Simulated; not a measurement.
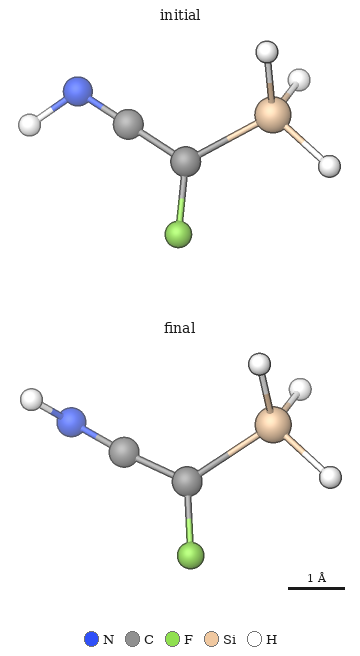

The structure of C2H4FNSi (coarse preliminary run) before (top) and after (bottom) a relaxation, at one scale.

A ball-and-stick model, seen at a tilt.

The start comes from a force field.

The calculation used RKS PBE-D4/def2-SVP.

The input:
```yaml
crystal:
  periodic: [false, false, false]
  atoms:
    - {symbol: N, position_ang: [1.145700, 2.055400, 0.155900]}
    - {symbol: C, position_ang: [0.560000, 1.119900, -0.223600]}
    - {symbol: C, position_ang: [-0.057900, 0.046500, -0.650600]}
    - {symbol: F, position_ang: [-0.143000, -0.136500, -1.963900]}
    - {symbol: Si, position_ang: [-0.580500, -1.195200, 0.543300]}
    - {symbol: H, position_ang: [1.357400, 2.722600, -0.644900]}
    - {symbol: H, position_ang: [0.577400, -1.732100, 1.357500]}
    - {symbol: H, position_ang: [-1.188800, -2.319700, -0.135200]}
    - {symbol: H, position_ang: [-1.581800, -0.607200, 1.544400]}
basis:
  gaussian: {orbitals: def2-SVP}
hamiltonian: {xc: pbe, dispersion: d4}
relax: {f_tol: 0.03, max_steps: 200}
```

Launched with:
```bash
dft run in.yaml --threads 2 --pin off --events-out ev --progress --plain --max-ram 4352MiB
```

Question: Summarise the run.

Answer: H6 moves most after the best rigid fit: 0.79 Å. By element the largest moves are H 0.79 Å, N 0.44 Å, C 0.31 Å, F 0.27 Å, Si 0.06 Å. Among the contacts that change: C3–Si5 1.800 → 1.889 Å, N1–C2 1.167 → 1.237 Å, Si5–H8 1.447 → 1.501 Å, C3–F4 1.329 → 1.370 Å. Bond angles that change, for instance: N1–C2–C3 178.0° → 170.9°, F4–C3–Si5 122.8° → 117.3°, C2–N1–H6 111.0° → 115.6°. Over 13 accepted moves (16 points after the start) the energy falls by 39.1 kcal/mol. Largest force component: 5.6 eV/Å at the start, 0.029 eV/Å at the end. The line search rejected the trial steps at points 7, 13, 15 of the run, counted from 0. Cost: 31 s on 2 threads of Arm Neoverse V1, on a shared host.
